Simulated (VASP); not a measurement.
## Driving VASP from ASE on As2Ru (Anduoite)

Do ASE scripts that read As2Ru (Anduoite) from different structure formats give one answer, and do several routes find one equilibrium volume? All runs use LDA. Left out of this account: 1 further run (self-consistent run: a reference on another mesh). The start is a cell from a database of measured crystal structures.

Calculated with VASP 6.6.1; LDA; plane waves and PAW (As, Ru_pv).

## Step 1: Starting point

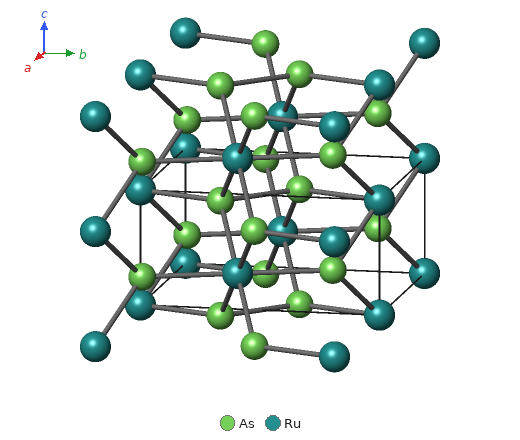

Start, viewed slightly off an axis; arsenic green, ruthenium teal. 2×1×2 cells are drawn. Some periodic images of atoms are drawn too.

As a file:

```xyz
6
Lattice="5.4279 0.0000 0.0000 0.0000 6.1834 0.0000 0.0000 0.0000 2.9685" Properties=species:S:1:pos:R:3 pbc="T T T"
As    0.9227    2.2668    0.0000
As    4.5052    3.9166    0.0000
As    3.6367    0.8249    1.4843
As    1.7912    5.3585    1.4843
Ru    0.0000    0.0000    0.0000
Ru    2.7140    3.0917    1.4843
```

## Step 2: Total energy, forces and stress (LDA, through ASE)

A single point through ASE, with the structure read from a POSCAR.

The input, run.py:

```python
import numpy as np
from ase.calculators.vasp import Vasp
from ase.io import read
from ase.dft.bandgap import bandgap

atoms = read('structure.vasp')

calc = Vasp(
    xc='lda',
    pp='LDA',
    prec='Accurate',
    encut=400,
    ediff=1e-06,
    nelm=100,
    ismear=-1,
    sigma=0.05,
    lreal=False,
    algo='Normal',
    nbands=30,
    lasph=True,
    lorbit=11,
    lwave=False,
    lcharg=False,
    kpar=4,
    isif=2,
    pp_version='64',
    setups={'As': '', 'Ru': '_pv'},
    kpts=(5, 4, 8),
    gamma=True,
    txt='vasp.out',
)
atoms.calc = calc

print("energy (eV):", round(atoms.get_potential_energy(), 6))
print("Fermi level (eV):", round(calc.get_fermi_level(), 4))
print("forces (eV/A):")
print(np.round(atoms.get_forces(), 4))
print("stress (GPa, Voigt, tension positive):", np.round(atoms.get_stress() * 160.21766, 3))
gap, p1, p2 = bandgap(calc, direct=False)
print("gap on the mesh (eV):", round(gap, 4))
```

The input, structure.vasp:

```
As2Ru
1.0
    5.4279000000      0.0000000000      0.0000000000
    0.0000000000      6.1834000000      0.0000000000
    0.0000000000      0.0000000000      2.9685000000
As Ru
4 2
Direct
    0.1700000000      0.3666000000      0.0000000000
    0.8300000000      0.6334000000      0.0000000000
    0.6700000000      0.1334000000      0.5000000000
    0.3300000000      0.8666000000      0.5000000000
    0.0000000000      0.0000000000      0.0000000000
    0.5000000000      0.5000000000      0.5000000000
```

PAW data sets: As and Ru_pv (LDA family, release 64).

Run with:

```
$ export ASE_VASP_COMMAND="mpirun -np 4 vasp_std"
$ python run.py
```

Output:

```text
energy (eV): -45.522509
Fermi level (eV): 7.9779
forces (eV/A):
[[ 0.1296 -0.1877  0.    ]
 [-0.1296  0.1877 -0.    ]
 [ 0.1296  0.1877  0.    ]
 [-0.1296 -0.1877  0.    ]
 [ 0.      0.      0.    ]
 [ 0.      0.      0.    ]]
stress (GPa, Voigt, tension positive): [ 3.428  4.387  2.831 -0.    -0.    -0.   ]
gap on the mesh (eV): 0.4715
```

Wall time 14 s (4 MPI ranks of AMD EPYC 9R45, shared host); peak memory 0.7 GiB; 48 s of CPU time.

The logs omit lines about the potential files and the build; timing stands in the text.

The INCAR that ASE wrote:

```
ENCUT = 400.000000
SIGMA = 0.050000
EDIFF = 1.00e-06
ALGO = Normal
PREC = Accurate
ISIF = 2
ISMEAR = -1
KPAR = 4
LORBIT = 11
NBANDS = 30
NELM = 100
LASPH = .TRUE.
LCHARG = .FALSE.
LWAVE = .FALSE.
LREAL = .FALSE.
```

The KPOINTS that ASE wrote:

```
KPOINTS created by Atomic Simulation Environment
0
Gamma
5 4 8
0 0 0
```

VASP's own log, vasp.out:

```text
[banner, memory and clock lines left out]
running    4 mpi-ranks, on    1 nodes
 distrk:  each k-point on    1 cores,    4 groups
 distr:  one band on    1 cores,    1 groups

 POSCAR found type information on POSCAR AsRu
 POSCAR found :  2 types and       6 ions
 LDA part: xc-table for (Slater(with rela. corr.)+CA(PZ))
 , standard interpolation
 POSCAR, INCAR and KPOINTS ok, starting setup
 FFT: planning ... GRIDC
 FFT: planning ... GRID_SOFT
 FFT: planning ... GRID
 WAVECAR not read
 entering main loop
       N       E                     dE             d eps       ncg     rms          rms(c)
DAV:   1     0.312879362784E+03    0.31288E+03   -0.22104E+04  3116   0.122E+03
DAV:   2    -0.294498976374E+02   -0.34233E+03   -0.32873E+03  3072   0.337E+02
DAV:   3    -0.463488280553E+02   -0.16899E+02   -0.16337E+02  3370   0.670E+01
DAV:   4    -0.466884437040E+02   -0.33962E+00   -0.33832E+00  3100   0.897E+00
DAV:   5    -0.466973400186E+02   -0.88963E-02   -0.88917E-02  3620   0.140E+00    0.182E+01
DAV:   6    -0.459802075657E+02    0.71713E+00   -0.53844E+00  3164   0.177E+01    0.575E+00
DAV:   7    -0.456781769490E+02    0.30203E+00   -0.22036E+00  3140   0.115E+01    0.576E+00
DAV:   8    -0.455239775674E+02    0.15420E+00   -0.47370E-01  2966   0.538E+00    0.623E-01
DAV:   9    -0.455234456858E+02    0.53188E-03   -0.33408E-02  3480   0.945E-01    0.295E-01
DAV:  10    -0.455227140874E+02    0.73160E-03   -0.53843E-03  3108   0.567E-01    0.107E-01
DAV:  11    -0.455226544752E+02    0.59612E-04   -0.52446E-04  3102   0.175E-01    0.306E-02
DAV:  12    -0.455226504340E+02    0.40412E-05   -0.45985E-05  3146   0.498E-02    0.725E-03
DAV:  13    -0.455226501582E+02    0.27578E-06   -0.39872E-06  2928   0.136E-02
   1 F= -.45522650E+02 E0= -.45522509E+02  d E =-.281731E-03
```

OUTCAR, selected parts (step 2):

```text
ion  position               nearest neighbor table
   1  0.170  0.367  0.000-   5 2.45   6 2.47   6 2.47   2 2.48
   2  0.830  0.633  0.000-   5 2.45   6 2.47   6 2.47   1 2.48
   3  0.670  0.133  0.500-   6 2.45   5 2.47   5 2.47   4 2.48
   4  0.330  0.867  0.500-   6 2.45   5 2.47   5 2.47   3 2.48
   5  0.000  0.000  0.000-   1 2.45   2 2.45   3 2.47   4 2.47   3 2.47   4 2.47
   6  0.500  0.500  0.500-   3 2.45   4 2.45   1 2.47   2 2.47   1 2.47   2 2.47

  LATTYP: Found a simple orthorhombic cell.
 ALAT       =     2.9685000000
 B/A-ratio  =     1.8284992420
 C/A-ratio  =     2.0830048846

 Subroutine GETGRP returns: Found  8 space group operations
 (whereof  4 operations were pure point group operations)

The static configuration has the point symmetry C_2h.
 The point group associated with its full space group is D_2h.

 Found     45 irreducible k-points:

   k-points           NKPTS =     45   k-points in BZ     NKDIM =     45   number of bands    NBANDS=     30

   dimension x,y,z NGX =    36 NGY =   40 NGZ =   20
   dimension x,y,z NGXF=    72 NGYF=   80 NGZF=   40

   ENCUT  =  400.0 eV  29.40 Ry    5.42 a.u.   8.85 10.08  4.84*2*pi/ulx,y,z

   NELECT =      48.0000    total number of electrons

 k-points in reciprocal lattice and weights: KPOINTS created by Atomic Simulation Env
   0.00000000  0.00000000  0.00000000       0.006
   0.20000000  0.00000000  0.00000000       0.013
   0.40000000  0.00000000  0.00000000       0.013
   0.00000000  0.25000000  0.00000000       0.013
   0.20000000  0.25000000  0.00000000       0.025
   0.40000000  0.25000000  0.00000000       0.025
   0.00000000  0.50000000  0.00000000       0.006
   0.20000000  0.50000000  0.00000000       0.013
   0.40000000  0.50000000  0.00000000       0.013
[...]
0.20000000  0.50000000  0.50000000       0.013
   0.40000000  0.50000000  0.50000000       0.013

 average (electrostatic) potential at core
       1 -49.9941       2 -49.9941       3 -49.9941       4 -49.9941       5 -71.5625
       6 -71.5625

 E-fermi :   7.9779

 k-point     1 :       0.0000    0.0000    0.0000
  band No.  band energies     occupation
    ...
     20       6.0433      2.00000
     21       6.7038      2.00000
     22       7.2182      2.00000
     23       7.3756      1.99999
     24       7.5030      1.99985
     25       9.8614      0.00000
     26      10.4372      0.00000
     27      11.5475      0.00000
     28      11.5762      0.00000
     29      12.0846      0.00000
    ...

 k-point     2 :       0.2000    0.0000    0.0000
  band No.  band energies     occupation
    ...
     20       6.0306      2.00000
     21       6.8912      2.00000
     22       7.1445      2.00000
     23       7.3315      2.00000
     24       7.4621      1.99993
     25      10.2766      0.00000
     26      10.4185      0.00000
     27      11.5038      0.00000
     28      11.7546      0.00000
     29      11.8698      0.00000
    ...

 k-point     3 :       0.4000    0.0000    0.0000
  band No.  band energies     occupation
    ...
     20       6.3211      2.00000
     21       6.9079      2.00000
     22       7.0112      2.00000
     23       7.3125      2.00000
     24       7.3751      1.99999
     25      10.8828      0.00000
     26      11.2391      0.00000
     27      11.3138      0.00000
     28      12.0208      0.00000
     29      12.5193      0.00000
    ...

  Total       -2.1314197     -2.7279931     -1.7602557      0.0000000      0.0000000      0.0000000
  in kB      -34.2754630    -43.8689877    -28.3067560      0.0000000      0.0000000      0.0000000
  external PRESSURE =     -35.4837355 kB  Pullay stress =       0.0000000 kB

  energy-cutoff  :      400.00
  volume of cell :       99.63
      direct lattice vectors                 reciprocal lattice vectors
     5.427900000  0.000000000  0.000000000     0.184233313  0.000000000  0.000000000
     0.000000000  6.183400000  0.000000000     0.000000000  0.161723324  0.000000000
     0.000000000  0.000000000  2.968500000     0.000000000  0.000000000  0.336870473

 POSITION                                       TOTAL-FORCE (eV/Angst)
 -----------------------------------------------------------------------------------
      0.92274      2.26683      0.00000         0.129611     -0.187702      0.000000
      4.50516      3.91657      0.00000        -0.129611      0.187702     -0.000000
      3.63669      0.82487      1.48425         0.129611      0.187702      0.000000
      1.79121      5.35853      1.48425        -0.129611     -0.187702      0.000000
      0.00000      0.00000      0.00000         0.000000      0.000000      0.000000
      2.71395      3.09170      1.48425         0.000000      0.000000      0.000000
 -----------------------------------------------------------------------------------
    total drift:                               -0.000000      0.000000      0.000000

  FREE ENERGIE OF THE ION-ELECTRON SYSTEM (eV)
  ---------------------------------------------------
  free  energy   TOTEN  =       -45.5226501582 eV

  energy  without entropy=      -45.5223684269  energy(sigma->0) =      -45.52250929

 total charge
# of ion       s       p       d       tot
------------------------------------------
    1        1.244   1.467   0.085   2.796
    2        1.244   1.467   0.085   2.796
    3        1.244   1.467   0.085   2.796
    4        1.244   1.467   0.085   2.796
    5        0.337   6.307   6.149  12.793
    6        0.337   6.307   6.149  12.793
--------------------------------------------------
tot          5.650  18.484  12.638  36.772

[... 3 further parts left out ...]
```

The gap is read on the k-mesh alone, so it is an upper bound where the band edges lie off the mesh. At this level the cell is under a tension of 3.5 GPa, so at these settings it is away from equilibrium.

Numbers from this step:

| Quantity | Value |
| --- | --- |
| electronic steps | 13 |
| electrons | 48 |
| bands | 30 |
| irreducible k points | 45 |
| symmetry operations | 8 |
| free energy (TOTEN) | -45.52 eV |
| energy at zero smearing | -45.52 eV |
| Fermi energy | 7.978 eV |
| pressure | -3.548 GPa |
| metallic | no |
| valence top at k | 0, 0.5, 0.5 |
| conduction bottom at k | 0, 0, 0.25 |
| least direct gap at k | 0, 0.25, 0.25 |
| gap on the k-mesh | 0.4715 eV |
| least direct gap on the k-mesh | 0.7708 eV |

Force by atom:

| atom | x (eV/Å) | y (eV/Å) | z (eV/Å) | size |
| --- | --- | --- | --- | --- |
| As1 | 0.130 | -0.188 | 0.000 | 0.228 |
| As2 | -0.130 | 0.188 | 0.000 | 0.228 |
| As3 | 0.130 | 0.188 | 0.000 | 0.228 |
| As4 | -0.130 | -0.188 | 0.000 | 0.228 |
| Ru5 | 0.000 | 0.000 | 0.000 | 0.000 |
| Ru6 | 0.000 | 0.000 | 0.000 | 0.000 |

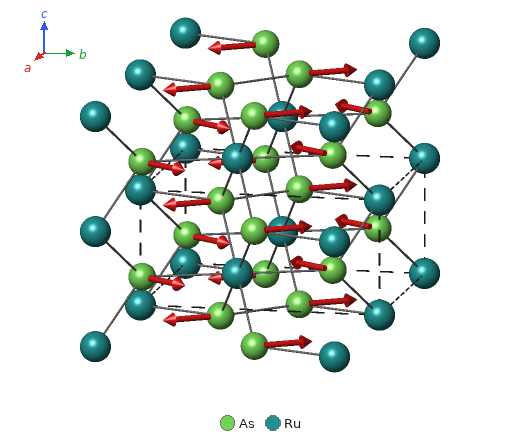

Force as arrows, the longest 0.228 eV/Å. 2×1×2 cells are drawn. Some periodic images of atoms are drawn too.

The pressure is -3.55 GPa and the largest force 0.228 eV/Å, so the cell is not at a minimum at these settings.

## Step 3: Self-consistent run (LDA, through ASE)

The single point through ASE, with the structure read from a CIF with its space group. The mesh changes to 4×4×8, so this is no clean test of the format.

Changes to run.py since step 2:

```diff
@@ -5,3 +5,3 @@
 
-atoms = read('structure.vasp')
+atoms = read('As2Ru.cif')
 
@@ -27,3 +27,3 @@
     setups={'As': '', 'Ru': '_pv'},
-    kpts=(5, 4, 8),
+    kpts=(4, 4, 8),
     gamma=True,
```

The input, As2Ru.cif:

```cif
data_As2Ru
_cell_length_a 5.42790000
_cell_length_b 6.18340000
_cell_length_c 2.96850000
_cell_angle_alpha 90.00000000
_cell_angle_beta 90.00000000
_cell_angle_gamma 90.00000000
_space_group_name_H-M_alt 'Pnnm'
_space_group_name_Hall '-P 2 2n'
_space_group_IT_number 58
loop_
_space_group_symop_operation_xyz
'x,y,z'
'-x,-y,-z'
'-x,-y,z'
'x,y,-z'
'x+1/2,-y+1/2,-z+1/2'
'-x+1/2,y+1/2,z+1/2'
'-x+1/2,y+1/2,-z+1/2'
'x+1/2,-y+1/2,z+1/2'
loop_
_atom_site_label
_atom_site_type_symbol
_atom_site_symmetry_multiplicity
_atom_site_Wyckoff_symbol
_atom_site_fract_x
_atom_site_fract_y
_atom_site_fract_z
_atom_site_occupancy
As1 As 4 g 0.1700000000 0.3666000000 0.0000000000 1
Ru1 Ru 2 a 0.0000000000 0.0000000000 0.0000000000 1
```

Output:

```text
energy (eV): -45.520396
Fermi level (eV): 7.9917
forces (eV/A):
[[ 0.1309 -0.1896  0.    ]
 [-0.1309  0.1896 -0.    ]
 [ 0.1309  0.1896  0.    ]
 [-0.1309 -0.1896 -0.    ]
 [ 0.      0.      0.    ]
 [ 0.      0.      0.    ]]
stress (GPa, Voigt, tension positive): [ 3.422  4.386  2.834 -0.    -0.    -0.   ]
gap on the mesh (eV): 0.4622
```

Elapsed: 12 s, on 4 MPI ranks; peak memory 0.71 GiB.

ASE turned this into the INCAR:

```
ENCUT = 400.000000
SIGMA = 0.050000
EDIFF = 1.00e-06
ALGO = Normal
PREC = Accurate
ISIF = 2
ISMEAR = -1
KPAR = 4
LORBIT = 11
NBANDS = 30
NELM = 100
LASPH = .TRUE.
LCHARG = .FALSE.
LWAVE = .FALSE.
LREAL = .FALSE.
```

ASE turned this into the KPOINTS:

```
KPOINTS created by Atomic Simulation Environment
0
Gamma
4 4 8
0 0 0
```

vasp.out:

```text
[... set-up lines as in an earlier step ...]
 entering main loop
       N       E                     dE             d eps       ncg     rms          rms(c)
DAV:   1     0.319775452100E+03    0.31978E+03   -0.22190E+04  3124   0.123E+03
DAV:   2    -0.294702602735E+02   -0.34925E+03   -0.33537E+03  3082   0.340E+02
DAV:   3    -0.463269848398E+02   -0.16857E+02   -0.16274E+02  3294   0.671E+01
DAV:   4    -0.466873321892E+02   -0.36035E+00   -0.35833E+00  3168   0.907E+00
DAV:   5    -0.466964132608E+02   -0.90811E-02   -0.90775E-02  3534   0.140E+00    0.182E+01
DAV:   6    -0.459768497923E+02    0.71956E+00   -0.53937E+00  3162   0.177E+01    0.575E+00
DAV:   7    -0.456759136903E+02    0.30094E+00   -0.21971E+00  3118   0.115E+01    0.575E+00
DAV:   8    -0.455219227749E+02    0.15399E+00   -0.47335E-01  2954   0.537E+00    0.616E-01
DAV:   9    -0.455213897663E+02    0.53301E-03   -0.32431E-02  3436   0.932E-01    0.293E-01
DAV:  10    -0.455206744702E+02    0.71530E-03   -0.52454E-03  3072   0.558E-01    0.107E-01
DAV:  11    -0.455206170064E+02    0.57464E-04   -0.51739E-04  3162   0.173E-01    0.307E-02
DAV:  12    -0.455206128305E+02    0.41760E-05   -0.46480E-05  3124   0.499E-02    0.739E-03
DAV:  13    -0.455206125313E+02    0.29922E-06   -0.41364E-06  2930   0.140E-02
   1 F= -.45520613E+02 E0= -.45520396E+02  d E =-.433868E-03
```

From OUTCAR (step 3):

```text
 Found     45 irreducible k-points:

   NELECT =      48.0000    total number of electrons

 E-fermi :   7.9917

 k-point     1 :       0.0000    0.0000    0.0000
  band No.  band energies     occupation
    ...
     20       6.0427      2.00000
     21       6.7031      2.00000
     22       7.2174      2.00000
     23       7.3748      1.99999
     24       7.5022      1.99989
     25       9.8616      0.00000
     26      10.4366      0.00000
     27      11.5477      0.00000
     28      11.5763      0.00000
     29      12.0847      0.00000
    ...

 k-point     2 :       0.2500    0.0000    0.0000
  band No.  band energies     occupation
    ...
     20       6.1404      2.00000
     21       6.9507      2.00000
     22       7.1162      2.00000
     23       7.3181      2.00000
     24       7.4413      1.99997
     25      10.4615      0.00000
     26      10.4909      0.00000
     27      11.3335      0.00000
     28      11.8399      0.00000
     29      12.0231      0.00000
    ...

  Total       -2.1277429     -2.7274851     -1.7620806      0.0000000      0.0000000      0.0000000
  in kB      -34.2163366    -43.8608191    -28.3361024      0.0000000      0.0000000      0.0000000
  external PRESSURE =     -35.4710860 kB  Pullay stress =       0.0000000 kB

 POSITION                                       TOTAL-FORCE (eV/Angst)
 -----------------------------------------------------------------------------------
      0.92274      2.26683      0.00000         0.130939     -0.189608      0.000000
      4.50516      3.91657      0.00000        -0.130939      0.189608     -0.000000
      3.63669      0.82487      1.48425         0.130939      0.189608      0.000000
      1.79121      5.35853      1.48425        -0.130939     -0.189608     -0.000000
      0.00000      0.00000      0.00000         0.000000      0.000000      0.000000
      2.71395      3.09170      1.48425         0.000000      0.000000      0.000000
 -----------------------------------------------------------------------------------
    total drift:                               -0.000000      0.000000      0.000000

  FREE ENERGIE OF THE ION-ELECTRON SYSTEM (eV)
  ---------------------------------------------------
  free  energy   TOTEN  =       -45.5206125313 eV

  energy  without entropy=      -45.5201786629  energy(sigma->0) =      -45.52039560

 total charge
# of ion       s       p       d       tot
------------------------------------------
    1        1.244   1.467   0.085   2.796
    2        1.244   1.467   0.085   2.796
    3        1.244   1.467   0.085   2.796
    4        1.244   1.467   0.085   2.796
    5        0.337   6.308   6.148  12.793
    6        0.337   6.308   6.148  12.793
--------------------------------------------------
tot          5.649  18.485  12.637  36.772

[... 8 parts as in an earlier step ...]

[... 6 further parts left out ...]
```

A gap read on the k-mesh alone can miss the band edges.

This step gave:

```
Fermi energy                   : 7.992 eV
pressure                       : -3.547 GPa
valence top at k               : 0.5, 0.5, 0.125
gap on the k-mesh              : 0.4622 eV
least direct gap on the k-mesh : 0.7707 eV
```

Force by atom:

| atom | x (eV/Å) | y (eV/Å) | z (eV/Å) | size |
| --- | --- | --- | --- | --- |
| As1 | 0.131 | -0.190 | 0.000 | 0.230 |
| As2 | -0.131 | 0.190 | 0.000 | 0.230 |
| As3 | 0.131 | 0.190 | 0.000 | 0.230 |
| As4 | -0.131 | -0.190 | 0.000 | 0.230 |
| Ru5 | 0.000 | 0.000 | 0.000 | 0.000 |
| Ru6 | 0.000 | 0.000 | 0.000 | 0.000 |

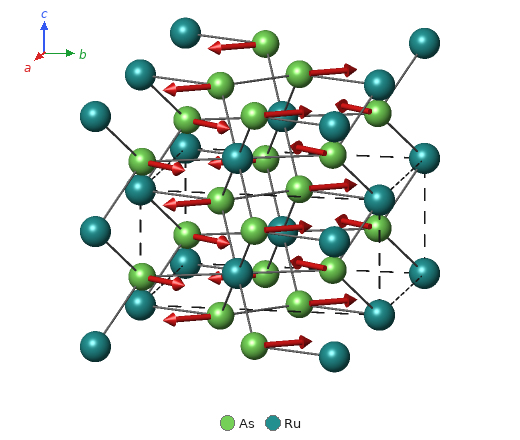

Force as arrows, the longest 0.230 eV/Å. 2×1×2 cells are drawn. Some periodic images of atoms are drawn too.

The energy lies +0.35 meV an atom from the first script, on another mesh.

(Part 1 of 3 ends here.)

[Lines on the potential files, build, host, timing and source positions are cut from VASP's logs without a mark.]

[Logs are printed without paths, hosts, clocks, repeated set-up lines and the standing remarks that a program may print on its own settings, such as how far it seeks lower states.]

[Hosts, paths, dates, database ids (printed as entryN), source tags and the programs' standing remarks are cut or masked in the printed files.]

[A measured line is paired with the nearest computed mode of its activity, which favours agreement.]

[In band tables of VASP the shares of atoms and orbitals are scaled to a sum of 1 inside the atoms' spheres.]
